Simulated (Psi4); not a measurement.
**H4Sn (SnH4) at PBE/def2-TZVP (core potential, sweep point 4)**

Aim: the vertical ionisation energy of H4Sn (SnH4) at PBE/def2-TZVP (core potential, sweep point 4), from 2 runs. 

The results are computed with Psi4 1.11.

## 1. The structure to begin with

H4Sn has 5 atoms, charge 0, and is taken as a singlet. SMILES: `[H][Sn]([H])([H])[H]`. Geometry: a GFN2-xTB relaxation, a rough one for these elements and not checked as a minimum.

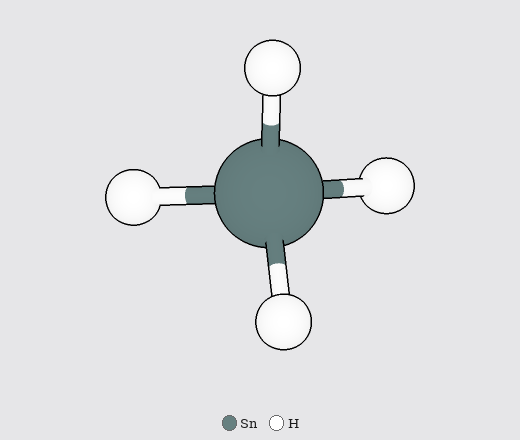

Viewed from a chosen angle; tin teal, hydrogen white.

## 2. A single-point energy at PBE/def2-TZVP (core potential, sweep point 4)

The input, h4sn.dat:

```
memory 1600 mb

molecule mol {
  0 1
  Sn    -0.000990    -0.000230    -0.000480
  H      0.011990    -0.018470     1.638220
  H      1.540690     0.010760    -0.554870
  H     -0.779740     1.342080    -0.527140
  H     -0.771950    -1.334140    -0.555740
  symmetry c1
}

set basis def2-TZVP
set reference rks
set puream true
set scf_type pk
set dft_radial_points 50
set dft_spherical_points 194

energy('pbe')
```

Run with:

```sh
$ psi4 -i h4sn.dat -o h4sn.out -n 1
```

h4sn.out:

```text
Psi4 1.11 release

   => Loading Basis Set <=

    Name: DEF2-TZVP
    Role: ORBITAL
    Keyword: BASIS

    !!!  WARNING: ECP capability is in beta. Please check occupations closely.  !!!

         ---------------------------------------------------------
                                   SCF
                              RKS Reference
                        1 Threads,   1525 MiB Core
         ---------------------------------------------------------

  ==> Geometry <==

    Molecular point group: c1
    Full point group: C1

    Geometry (in Angstrom), charge = 0, multiplicity = 1:

       Center              X                  Y                   Z               Mass
    ------------   -----------------  -----------------  -----------------  -----------------
         SN          -0.000040253312    -0.000009351780    -0.000019435437   119.902201630000
         H            0.012939746688    -0.018249351780     1.638680564563     1.007825032230
         H            1.541639746688     0.010980648220    -0.554409435437     1.007825032230
         H           -0.778790253312     1.342300648220    -0.526679435437     1.007825032230
         H           -0.771000253312    -1.333919351780    -0.555279435437     1.007825032230

  Running in c1 symmetry.

[... 82 lines left out ...]
    Weights Tolerance      =       1.00E-15
[... 37 lines left out ...]
 WARNING: Atomic UHF is not converging! Try casting from a smaller basis or call Rob at CCMST.
[... 10 lines left out ...]
                        Total Energy        Delta E     RMS |[F,P]|
[... 2 lines left out ...]
   @RKS iter   1:  -216.41869195831461   -9.54505e-01   9.09402e-03 ADIIS/DIIS
[... 1 line left out ...]
   @RKS iter   3:  -216.64050104752471   -2.81541e-01   4.30978e-04 ADIIS/DIIS
[... 1 line left out ...]
   @RKS iter   5:  -216.64148906699626   -3.79873e-05   1.17274e-05 DIIS
[... 1 line left out ...]
   @RKS iter   7:  -216.64148968952492   -7.24901e-09   1.37278e-06 DIIS
[... 1 line left out ...]
  Energy and wave function converged.
[... 26 lines left out ...]
    Final Occupation by Irrep:
              A
    DOCC [    13 ]
    NA   [    13 ]
    NB   [    13 ]

  @RKS Final Energy:  -216.64148969491993

   => Energetics <=

    Nuclear Repulsion Energy =             29.6089220896929390
    One-Electron Energy =                -437.4718738300540508
    Two-Electron Energy =                 210.7157883482647378
    DFT Exchange-Correlation Energy =     -19.4943263028235521
    Empirical Dispersion Energy =           0.0000000000000000
    VV10 Nonlocal Energy =                  0.0000000000000000
    Total Energy =                       -216.6414896949199260

Computation Completed

Properties will be evaluated at   0.000000,   0.000000,   0.000000 [a0]

Properties computed using the SCF density matrix

 Multipole Moments:

 ------------------------------------------------------------------------------------
     Multipole            Electronic (a.u.)      Nuclear  (a.u.)        Total (a.u.)
 ------------------------------------------------------------------------------------

 L = 1.  Multiply by 2.5417464519 to convert [e a0] to [Debye]
 Dipole X            :         -0.0093286            0.0073764           -0.0019522
 Dipole Y            :         -0.0024036            0.0017137           -0.0006899
 Dipole Z            :         -0.0046262            0.0035615           -0.0010647
 Magnitude           :                                                    0.0023282

 ------------------------------------------------------------------------------------

	total time  =          6 seconds =       0.10 minutes

    Psi4 run time: 0:00:06.11
```

Wall time 9 s (1 thread of Intel Xeon at 2.50GHz (Skylake/Cascade Lake), shared host); peak memory 0.35 GiB.

## 3. The doublet cation

Edit h4sn.dat of step 2 so:

```diff
@@ -1,5 +1,5 @@
-memory 1600 mb
+memory 1.6 GB
 
-molecule mol {
-  0 1
+molecule {
+  1 2
   Sn    -0.000990    -0.000230    -0.000480
@@ -13,3 +13,3 @@
 set basis def2-TZVP
-set reference rks
+set reference uks
 set puream true
@@ -18,3 +18,4 @@
 set dft_spherical_points 194
+set maxiter 150
 
-energy('pbe')
+E, wfn = energy("pbe", return_wfn=True)
```

Run with:

```sh
$ psi4 h4sn.dat h4sn.out -n 1
```

h4sn.out (excerpt; [...] marks lines left out):

```text
[...]
    !!!  WARNING: ECP capability is in beta. Please check occupations closely.  !!!
[...]
  Running in c1 symmetry.
[...]
 WARNING: Atomic UHF is not converging! Try casting from a smaller basis or call Rob at CCMST.
[... 14 lines left out ...]
   @UKS iter   2:  -215.96994105491990    1.11270e-01   1.06983e-02 ADIIS/DIIS
[...]
   @UKS iter  30:  -216.22459355626185    3.96699e-09   1.53625e-06 DIIS
[...]
   @S^2 Expected:                7.500000000E-01
[...]
  @UKS Final Energy:  -216.22459357087592
   => Energetics <=
    Nuclear Repulsion Energy =             29.6089220896929390
    One-Electron Energy =                -430.1180897624538488
    Two-Electron Energy =                 203.4885401738626172
    DFT Exchange-Correlation Energy =     -19.2039660719776535
    Empirical Dispersion Energy =           0.0000000000000000
    VV10 Nonlocal Energy =                  0.0000000000000000
    Total Energy =                       -216.2245935708759248
[...]
 Multipole Moments:
 ------------------------------------------------------------------------------------
     Multipole            Electronic (a.u.)      Nuclear  (a.u.)        Total (a.u.)
 ------------------------------------------------------------------------------------
 L = 1.  Multiply by 2.5417464519 to convert [e a0] to [Debye]
 Dipole X            :         -0.0036128            0.0073764            0.0037635
 Dipole Y            :         -0.0009511            0.0017137            0.0007626
 Dipole Z            :          0.0000552            0.0035615            0.0036167
 Magnitude           :                                                    0.0052751
[...]
```

Run time: 19 s. Hardware: 1 thread of Intel Xeon at 2.50GHz (Skylake/Cascade Lake), shared host; peak memory 0.35 GiB.

## 4. Results

Level: PBE/def2-TZVP (core potential, sweep point 4).

```
                                          quantity          value
                        singlet H4Sn: total energy  -216.64149 Eh
                       singlet H4Sn: dipole moment         0.01 D
                         singlet H4Sn: HOMO energy       -8.00 eV
                         singlet H4Sn: LUMO energy        0.23 eV
                       singlet H4Sn: HOMO–LUMO gap        8.23 eV
                      doublet cation: total energy  -216.22459 Eh
doublet cation: HOMO energy (highest over α and β)      -14.79 eV
 doublet cation: LUMO energy (lowest over α and β)      -14.73 eV
                              doublet cation: ⟨S²⟩          0.754
vertical ionisation energy (to the doublet cation)      11.344 eV
```

What this shows: Removing an electron at fixed nuclei costs 11.34 eV (1095 kJ/mol). −ε(HOMO) before ionisation, 8.00 eV, is 3.34 eV below this ionisation energy.
